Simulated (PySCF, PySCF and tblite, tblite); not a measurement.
# C6H18BN3: conformers and averaged spectra, part 2 of 2

PySCF and tblite. Atoms count from 0. The steps go on from the part before.

## (5) Averages: properties at B97-2/6-31G*

What the job is given:

```
{"job": {"study": "conf", "smiles": "CN(C)B(N(C)C)N(C)C", "search": {"seed": 7029, "n_embed": 150, "ff_keep": 22, "window": 1.0, "nmax": 10, "temps": [150, 220, 250, 298.15, 450], "t_ref": 298.15, "order": 0.001, "w0": 100.0}, "level": {"nmr": {"xc": "B97-2", "basis": "6-31G*"}, "sp": {"xc": "PBE0", "basis": "def2-SVP"}}, "kind": "conf"}, "charge": 0, "multiplicity": 1}
C     -0.979373    -2.334924    -0.105968
N     -1.082595    -0.903999    -0.242901
C     -2.402023    -0.495842    -0.654530
B     -0.002218     0.001647    -0.000748
N      1.343110    -0.402433    -0.271554
C      2.486543     0.046912     0.481701
C      1.716505    -1.304671    -1.331501
N     -0.266149     1.309787     0.513924
C     -1.351244     1.620642     1.409970
C      0.524931     2.473696     0.203058
H     -1.140184    -2.851341    -1.062253
H      0.000094    -2.599878     0.279326
H     -1.738529    -2.701985     0.597778
H     -2.423399     0.576781    -0.819518
H     -2.675586    -0.995505    -1.593783
H     -3.163926    -0.759106     0.092134
H      3.182963     0.629283    -0.137068
H      2.161726     0.656734     1.318767
H      3.039979    -0.815592     0.876764
H      0.843056    -1.565952    -1.920551
H      2.449547    -0.825445    -1.994588
H      2.175651    -2.224499    -0.943756
H     -0.962353     2.086895     2.325355
H     -1.875747     0.711419     1.686214
H     -2.065310     2.324251     0.960260
H      1.014912     2.886468     1.095708
H     -0.113909     3.262820    -0.216076
H      1.282629     2.221197    -0.531951
```

The log of the run:

```text
conformer  sym    E(xTB)   E(DFT)   G(298.15 K)  weight  dipole/D
    1     D3      0.000    0.000    0.000   1.0000    0.005

mean shielding (ppm) by class
class atoms           150 K      220 K      250 K   298.15 K      450 K
  0 C  0,2,5        155.103    155.103    155.103    155.103    155.103
  1 N  1,4,7        222.119    222.119    222.119    222.119    222.119
  2 B  3             92.373     92.373     92.373     92.373     92.373
  3 H  10,11,12      29.858     29.858     29.858     29.858     29.858
```

Wall time 64 s (1 thread of Arm Neoverse V2, shared host). This counts the runs that the step sums up.

The search (ETKDG and KDG, UFF, GFN2-xTB) embedded 150 structures, kept 3 distinct ones after the force field and 1 after xTB; 1 was carried on (window 1.0 kcal/mol at the search's own energies). Energies: PBE0/def2-SVP with D3(BJ).

Conformer by conformer (298 K):

```
no.  group  mirror pair  ΔE xTB  ΔE DFT    ΔG  weight (%)  μ (D)  C0–N1–B3–N4 (°)  N1–B3–N4–C5 (°)  N1–B3–N7–C8 (°)     A, B, C (GHz)
  1     D3          yes    0.00    0.00  0.00       100.0   0.01               32             -148               32  1.32, 1.32, 0.75
```

Energies in kcal/mol. ΔG holds xTB vibrations and rotation, symmetry numbers and mirror pairs.

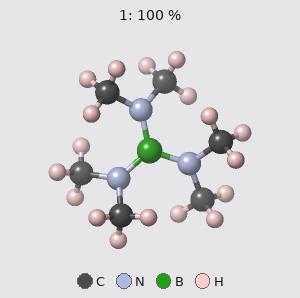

The one conformer.

Shifts against references run at the same level (1H TMS 32.53, 15N NH3 259.4, 13C TMS 195.5 ppm of shielding), by class of atoms, at 298 K:

```
                    atoms                              environment   average
    C0, C2, C5 and 3 more                methyl carbon bonded to N      40.4
H10, H11, H12 and 15 more  hydrogen on a methyl carbon bonded to N      2.67
               N1, N4, N7                nitrogen bonded to 2 C, B      37.3
                       B3                      boron bonded to 3 N  92.4 (σ)
```

## (6) Shieldings, conformer 1: PW91/def2-SVP

What the job is given:

```
{"job": {"xc": "PW91", "basis": "def2-SVP", "kind": "nmr", "pop": false}, "charge": 0, "multiplicity": 1}
C     -0.979373    -2.334924    -0.105968
N     -1.082595    -0.903999    -0.242901
C     -2.402023    -0.495842    -0.654530
B     -0.002218     0.001647    -0.000748
N      1.343110    -0.402433    -0.271554
C      2.486543     0.046912     0.481701
C      1.716505    -1.304671    -1.331501
N     -0.266149     1.309787     0.513924
C     -1.351244     1.620642     1.409970
C      0.524931     2.473696     0.203058
H     -1.140184    -2.851341    -1.062253
H      0.000094    -2.599878     0.279326
H     -1.738529    -2.701985     0.597778
H     -2.423399     0.576781    -0.819518
H     -2.675586    -0.995505    -1.593783
H     -3.163926    -0.759106     0.092134
H      3.182963     0.629283    -0.137068
H      2.161726     0.656734     1.318767
H      3.039979    -0.815592     0.876764
H      0.843056    -1.565952    -1.920551
H      2.449547    -0.825445    -1.994588
H      2.175651    -2.224499    -0.943756
H     -0.962353     2.086895     2.325355
H     -1.875747     0.711419     1.686214
H     -2.065310     2.324251     0.960260
H      1.014912     2.886468     1.095708
H     -0.113909     3.262820    -0.216076
H      1.282629     2.221197    -0.531951
```

The log of the run:

```text
coarse grid: 21952 points
cycle   1  E = -427.9194044000  dE =  7.115e-01  |g| = 7.002e-01  |ddm| = 5.283e+00
cycle   2  E = -427.6830034196  dE =  2.364e-01  |g| = 1.178e+00  |ddm| = 2.982e+00
cycle   3  E = -428.0594880724  dE = -3.765e-01  |g| = 1.551e-01  |ddm| = 2.093e+00
cycle   4  E = -428.0642205917  dE = -4.733e-03  |g| = 5.530e-02  |ddm| = 1.720e-01
cycle   5  E = -428.0648573986  dE = -6.368e-04  |g| = 8.589e-03  |ddm| = 4.762e-02
cycle   6  E = -428.0648733462  dE = -1.595e-05  |g| = 2.215e-03  |ddm| = 9.392e-03
cycle   7  E = -428.0648746603  dE = -1.314e-06  |g| = 4.333e-04  |ddm| = 3.315e-03
final grid: 208128 points
cycle   8  E = -428.1410109030  dE = -1.049e-04  |g| = 1.687e-02  |ddm| = 7.715e-02
cycle   9  E = -428.1408953282  dE =  1.156e-04  |g| = 2.691e-02  |ddm| = 5.364e-02
cycle  10  E = -428.1410854516  dE = -1.901e-04  |g| = 2.772e-03  |ddm| = 3.520e-02
cycle  11  E = -428.1410870758  dE = -1.624e-06  |g| = 4.635e-04  |ddm| = 2.615e-03
cycle  12  E = -428.1410871216  dE = -4.580e-08  |g| = 9.388e-05  |ddm| = 4.891e-04
cycle  13  E = -428.1410871231  dE = -1.487e-09  |g| = 5.680e-05  |ddm| = 1.734e-04
cycle  14  E = -428.1410871238  dE = -6.887e-10  |g| = 1.789e-05  |ddm| = 6.642e-05
converged SCF energy = -428.1410871238

GIAO shielding tensors (ppm)
atom      isotropic    diamagn.    paramagn.     s11        s22        s33       span
  0 C      149.739     247.470     -97.731    129.885    134.022    185.310     55.424
  1 N      209.571     320.610    -111.039    171.229    220.798    236.686     65.457
  2 C      149.758     247.448     -97.690    129.908    134.102    185.265     55.358
  3 B       84.587     218.965    -134.377     82.067     82.215     89.480      7.413
  4 N      209.687     320.622    -110.935    171.588    220.651    236.822     65.234
  5 C      149.745     247.465     -97.721    129.827    134.163    185.243     55.415
  6 C      149.749     247.457     -97.708    129.936    134.031    185.280     55.344
  7 N      209.384     320.600    -111.216    170.999    220.630    236.523     65.524
  8 C      149.738     247.456     -97.718    129.912    134.024    185.278     55.366
  9 C      149.722     247.456     -97.734    129.929    134.018    185.219     55.291
 10 H       29.110      30.447      -1.337     24.914     27.316     35.098     10.184
 11 H       28.692      34.534      -5.843     24.268     29.067     32.740      8.471
 12 H       29.306      30.169      -0.863     24.952     27.163     35.802     10.850
 13 H       28.686      34.504      -5.818     24.251     29.057     32.750      8.500
 14 H       29.297      30.156      -0.859     24.937     27.156     35.799     10.862
 15 H       29.110      30.420      -1.310     24.922     27.297     35.112     10.190
 16 H       29.102      30.449      -1.347     24.890     27.321     35.095     10.205
 17 H       28.697      34.533      -5.836     24.281     29.038     32.771      8.490
 18 H       29.308      30.171      -0.863     24.950     27.178     35.796     10.846
 19 H       28.692      34.520      -5.828     24.260     29.063     32.753      8.493
 20 H       29.295      30.169      -0.874     24.928     27.158     35.800     10.872
 21 H       29.116      30.437      -1.321     24.931     27.302     35.114     10.182
 22 H       29.304      30.165      -0.861     24.958     27.160     35.793     10.835
 23 H       28.688      34.515      -5.827     24.257     29.065     32.743      8.486
 24 H       29.106      30.424      -1.318     24.917     27.294     35.106     10.190
 25 H       29.108      30.450      -1.342     24.912     27.319     35.092     10.180
 26 H       29.303      30.144      -0.841     24.957     27.154     35.797     10.840
 27 H       28.691      34.521      -5.830     24.263     29.059     32.751      8.488
```

It took 70 s on 1 thread of Arm Neoverse V2, shared host; peak memory 0.88 GiB.

In short: HOMO -4.44 eV, LUMO 0.59 eV; dipole 0.01 D.

## (7) Single-point energy, conformer 1: OLYP/def2-SVP

Changed since step 6:

```diff
@@ -1,2 +1,2 @@
-{"job": {"xc": "PW91", "basis": "def2-SVP", "kind": "nmr", "pop": false}, "charge": 0, "multiplicity": 1}
+{"job": {"xc": "OLYP", "basis": "def2-SVP", "kind": "sp"}, "charge": 0, "multiplicity": 1}
 C     -0.979373    -2.334924    -0.105968
```

The log of the run:

```text
coarse grid: 21952 points
cycle   1  E = -427.9782793342  dE =  6.582e-01  |g| = 6.557e-01  |ddm| = 5.261e+00
cycle   2  E = -427.7783226737  dE =  2.000e-01  |g| = 1.087e+00  |ddm| = 2.942e+00
cycle   3  E = -428.1055424490  dE = -3.272e-01  |g| = 1.394e-01  |ddm| = 2.012e+00
cycle   4  E = -428.1094092312  dE = -3.867e-03  |g| = 5.111e-02  |ddm| = 1.555e-01
cycle   5  E = -428.1099537944  dE = -5.446e-04  |g| = 7.953e-03  |ddm| = 4.390e-02
cycle   6  E = -428.1099673899  dE = -1.360e-05  |g| = 2.068e-03  |ddm| = 8.539e-03
cycle   7  E = -428.1099685004  dE = -1.111e-06  |g| = 4.938e-04  |ddm| = 3.116e-03
final grid: 208128 points
cycle   8  E = -428.1383330864  dE = -1.125e-04  |g| = 1.596e-02  |ddm| = 8.337e-02
cycle   9  E = -428.1382529976  dE =  8.009e-05  |g| = 2.316e-02  |ddm| = 5.499e-02
cycle  10  E = -428.1384069527  dE = -1.540e-04  |g| = 2.300e-03  |ddm| = 3.371e-02
cycle  11  E = -428.1384080807  dE = -1.128e-06  |g| = 4.090e-04  |ddm| = 2.371e-03
cycle  12  E = -428.1384081138  dE = -3.308e-08  |g| = 1.183e-04  |ddm| = 5.203e-04
cycle  13  E = -428.1384081163  dE = -2.522e-09  |g| = 6.277e-05  |ddm| = 1.839e-04
cycle  14  E = -428.1384081172  dE = -8.660e-10  |g| = 1.727e-05  |ddm| = 7.287e-05
converged SCF energy = -428.1384081172
```

It took 42 s on 1 thread of Arm Neoverse V2, shared host; peak memory 0.6 GiB.

In short: HOMO -4.27 eV, LUMO 0.79 eV; dipole 0.01 D.

## (8) The ensemble: properties at PW91/def2-SVP

Changed since step 5:

```diff
@@ -1,2 +1,2 @@
-{"job": {"study": "conf", "smiles": "CN(C)B(N(C)C)N(C)C", "search": {"seed": 7029, "n_embed": 150, "ff_keep": 22, "window": 1.0, "nmax": 10, "temps": [150, 220, 250, 298.15, 450], "t_ref": 298.15, "order": 0.001, "w0": 100.0}, "level": {"nmr": {"xc": "B97-2", "basis": "6-31G*"}, "sp": {"xc": "PBE0", "basis": "def2-SVP"}}, "kind": "conf"}, "charge": 0, "multiplicity": 1}
+{"job": {"study": "conf", "smiles": "CN(C)B(N(C)C)N(C)C", "search": {"seed": 7029, "n_embed": 150, "ff_keep": 22, "window": 1.0, "nmax": 10, "temps": [150, 220, 250, 298.15, 450], "t_ref": 298.15, "order": 0.001, "w0": 100.0}, "level": {"nmr": {"xc": "PW91", "basis": "def2-SVP"}, "sp": {"xc": "OLYP", "basis": "def2-SVP"}, "change": "PW91/def2-SVP; energies OLYP/def2-SVP", "top": 4}, "kind": "conf"}, "charge": 0, "multiplicity": 1}
 C     -0.979373    -2.334924    -0.105968
```

The log of the run:

```text
conformer  sym    E(xTB)   E(DFT)   G(298.15 K)  weight  dipole/D
    1     D3      0.000    0.000    0.000   1.0000    0.005

mean shielding (ppm) by class
class atoms           150 K      220 K      250 K   298.15 K      450 K
  0 C  0,2,5        149.742    149.742    149.742    149.742    149.742
  1 N  1,4,7        209.547    209.547    209.547    209.547    209.547
  2 B  3             84.587     84.587     84.587     84.587     84.587
  3 H  10,11,12      29.034     29.034     29.034     29.034     29.034
```

Wall time 1.9 min (1 thread of Arm Neoverse V2, shared host). This counts the runs that the step sums up.

Against the first level, at 298 K (shieldings, ppm; largest changes first):

| atoms | B97-2/6-31G* | PW91/def2-SVP | change |
| --- | --- | --- | --- |
| N1, N4, N7 | 222.1 | 209.5 | -12.6 |
| B3 | 92.4 | 84.6 | -7.8 |
| C0, C2, C5 and 3 more | 155.1 | 149.7 | -5.4 |
| H10, H11, H12 and 15 more | 29.86 | 29.03 | -0.82 |

Weights: from PBE0/def2-SVP energies 1: 100 %; from OLYP/def2-SVP energies 1: 100 % (with a dispersion term where the level has one and the same thermal terms, so they don't follow from the SCF energies alone). Times: 64 s and 1.9 min.

## (9) Summary of results

The summary covers parts 1 to 2.

| quantity | value |
| --- | --- |
| conformers | 1; the first in weight is no. 1 (D3), 100 % at 298 K |
| root-mean-square dipole | 0.01 D |
| averaged 13C shifts (B97-2/6-31G*) | 40.4 ppm |
| averaged 1H shifts (B97-2/6-31G*) | 2.67 ppm |

In words: The search found one conformer in the window, so the averages are its own values. Where an open-chain amide-type bond turns slowly on the NMR time scale, such averages don't hold. Going from B97-2/6-31G* to PW91/def2-SVP moves N1 most, by 12.6 ppm of raw shielding.
